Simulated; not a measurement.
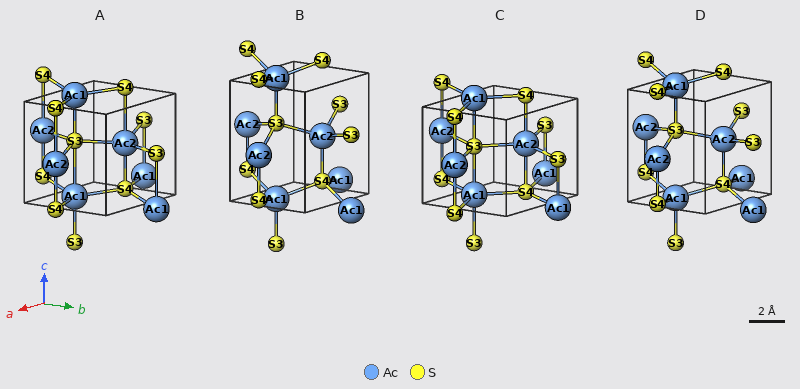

4 geometries from one relaxation of solid AcS (built on the wurtzite type) (coarse preliminary run), in shuffled order. A ball-and-stick model of the cell of the calculation, seen from a free direction.

Case: volume 37.357 Å^3/atom.

All numbers below come from DFT PBEsol, scalar-relativistic, plane waves, PAW. Settings: plane-wave cutoff 600 eV; k-point mesh 4 × 4 × 4; occupations gaussian; smearing width 0.05 eV; no spin polarisation; cell relaxed at fixed volume; force threshold 0.04 eV/Å; at most 40 steps.

### Put them in the order of the run, from the start to the converged end.

B, D, A, C. They are steps 0, 3, 5, 9, at +227 meV per atom, +215 meV per atom, +88.9 meV per atom relative to the last. The largest moves relative to the cell, 0.39 Å, are those of Ac1, Ac2, S3 and S4. S3 goes along −c. By element the largest moves are S 0.39 Å, Ac 0.39 Å. The drawn cell changes at constant volume: a = b 4.744 → 5.303 Å (+11.8 %), c 7.666 → 6.135 Å (−20.0 %). Among the contacts that change: Ac1–S3 4.804 → 3.068 Å, Ac1–S3 (another image) 2.861 → 3.067 Å, Ac1–S4 2.906 → 3.062 Å. New bonds form: Ac1–S3 (4.80 → 3.07 Å), Ac2–S4 (4.80 → 3.07 Å). Among the angles between lasting bonds that change: S3–Ac1–S4 109.5° → 90.0°, Ac1–S3–Ac2 109.5° → 90.0°, Ac2–S3–Ac2 109.4° → 120.0°. The space group (tolerance 0.01 Å) goes from P6_3mc (No. 186) to P6_3/mmc (No. 194). After 7 accepted moves (9 points after the start) the energy has fallen by 227 meV per atom. The largest force component goes from 0.067 to 0.0012 eV/Å. The pressure goes from −0.55 to −5.44 GPa. The line search rejected the trial step at point 7 of the run. At 1 point the geometry stayed and the basis and grid were re-selected for the new cell (energy shift of 0.1 meV per atom at most each time).

Run time: the PBEsol fixed-volume relaxation behind this (4 atoms in its input) took 25 s of wall time on 4 threads of Intel Xeon Platinum 8375C (Ice Lake), with a peak memory of 0.87 GiB. Launch command: `dft run input.yaml --threads 4 --pin off --max-ram 4096MiB --backend cpu --events-out ev --progress --plain --runs-dir out`. The host was shared, so the time is rough. The program was a development build.
